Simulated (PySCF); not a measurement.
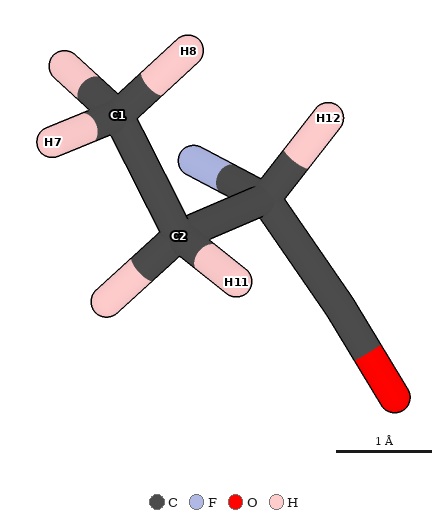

The structure (stick view, seen at a tilt; atoms are numbered from 1 in the order of the input).

**NMR shielding calculation, with input and output: C$_{4}$H$_{6}$FO (charge +1)**

C$_{4}$H$_{6}$FO, charge +1, computed with GIAO PW91/pcSseg-1 NMR shielding, non-relativistic, gas phase (PySCF 2.14.0).

The geometry comes from this level: GFN2-xTB. It belongs to a series of runs on one base structure; here: PW91/pcSseg-1; guess sap. Figures and captions count atoms from 1; the log counts them from 0 in places.

Log:
```
final grid: 99880 points
cycle   1  E = -316.9109445917  dE =  1.093e+01  |g| = 6.182e+00  |ddm| = 1.719e+01
cycle   2  E = -253.1922894555  dE =  6.372e+01  |g| = 1.393e+01  |ddm| = 2.001e+01
cycle   3  E = -310.2015721771  dE = -5.701e+01  |g| = 7.201e+00  |ddm| = 1.155e+01
cycle   4  E = -320.1549924907  dE = -9.953e+00  |g| = 5.223e+00  |ddm| = 8.123e+00
cycle   5  E = -329.4716010069  dE = -9.317e+00  |g| = 2.475e+00  |ddm| = 4.028e+00
cycle   6  E = -330.0008890719  dE = -5.293e-01  |g| = 1.674e+00  |ddm| = 1.983e+00
cycle   7  E = -330.2458062553  dE = -2.449e-01  |g| = 1.387e+00  |ddm| = 1.691e+00
cycle   8  E = -330.5910686752  dE = -3.453e-01  |g| = 3.276e-01  |ddm| = 8.787e-01
cycle   9  E = -330.6028362363  dE = -1.177e-02  |g| = 2.785e-01  |ddm| = 3.053e-01
cycle  10  E = -330.6166682743  dE = -1.383e-02  |g| = 1.034e-01  |ddm| = 2.232e-01
cycle  11  E = -330.6192434444  dE = -2.575e-03  |g| = 1.136e-02  |ddm| = 7.560e-02
cycle  12  E = -330.6192679847  dE = -2.454e-05  |g| = 6.414e-03  |ddm| = 1.669e-02
cycle  13  E = -330.6192770795  dE = -9.095e-06  |g| = 1.416e-03  |ddm| = 5.315e-03
cycle  14  E = -330.6192776111  dE = -5.316e-07  |g| = 4.219e-04  |ddm| = 1.734e-03
cycle  15  E = -330.6192776541  dE = -4.303e-08  |g| = 4.378e-05  |ddm| = 3.568e-04
cycle  16  E = -330.6192776545  dE = -3.550e-10  |g| = 3.399e-05  |ddm| = 7.229e-05
cycle  17  E = -330.6192776547  dE = -2.117e-10  |g| = 7.823e-06  |ddm| = 2.849e-05
converged SCF energy = -330.6192776547

GIAO shielding tensors (ppm)
atom      isotropic    diamagn.    paramagn.     s11        s22        s33       span
  0 C      157.733     246.384     -88.651    130.540    161.808    180.850     50.309
  1 C      124.090     252.513    -128.422     95.538    117.698    159.034     63.496
  2 C       99.274     247.707    -148.434     59.943     93.877    144.001     84.058
  3 F      407.753     469.201     -61.447    357.078    409.371    456.810     99.732
  4 C       21.476     263.236    -241.760    -95.203    -72.993    232.623    327.827
  5 O      -62.744     396.290    -459.034   -226.338   -160.058    198.163    424.502
  6 H       29.095      27.129       1.966     24.539     26.171     36.575     12.036
  7 H       29.752      28.786       0.967     25.849     27.561     35.846      9.998
  8 H       28.918      28.612       0.307     24.752     28.318     33.685      8.932
  9 H       27.920      30.307      -2.387     24.338     27.604     31.818      7.480
 10 H       28.570      31.256      -2.686     24.243     28.412     33.056      8.813
 11 H       24.614      27.417      -2.803     22.263     23.155     28.423      6.160
```

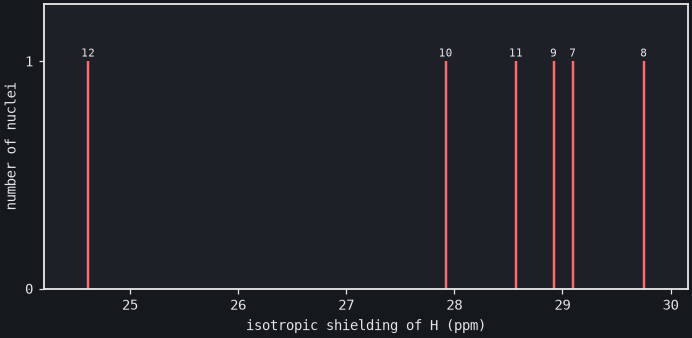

Isotropic shieldings of the hydrogen nuclei in this fixed geometry, labelled by atom number; shielding grows to the right, so chemical shift grows to the left. The least shielded is H12 (24.6 ppm), the most shielded H8 (29.8 ppm).

This output came from the following input.

Input file:
```
{"job": {"kind": "nmr", "xc": "PW91", "basis": "pcSseg-1", "pop": false, "scf": {"guess": "sap"}}, "charge": 1, "multiplicity": 1}
C     -1.560368    -0.016785     0.111979
C     -0.202581    -0.220819    -0.541032
C      0.903375     0.306772     0.449112
F      0.848075     1.655144     0.559541
C      2.138620    -0.154051    -0.061124
O      3.027240    -0.616609    -0.552474
H     -2.325307    -0.304036    -0.607581
H     -1.681971    -0.634709     0.998207
H     -1.717597     1.025626     0.376975
H     -0.130063     0.355717    -1.464502
H     -0.033089    -1.276642    -0.756057
H      0.734865    -0.120295     1.460927
```

The first line tells a small driver script what to run in PySCF; the rest is the geometry in Å.

Command:
```bash
OMP_NUM_THREADS=1 python <driver script> task.json out
```

Results in brief:

```csv
quantity,value
outcome,converged
total energy,−330.619278 hartree
HOMO,−13.74 eV
LUMO,−10.06 eV
"isotropic shielding, C",21.5 to 157.7 ppm
"isotropic shielding, F",407.8 ppm
"isotropic shielding, O",−62.7 ppm
"isotropic shielding, H",24.6 to 29.8 ppm
hardware,"1 CPU thread, shared host"
wall time,19 s
peak memory,0.59 GiB
```

Remarks:

Settings noted for this run: PW91/pcSseg-1; guess sap.

Hardware: one thread of Arm Neoverse V1. The machine was shared with other jobs.
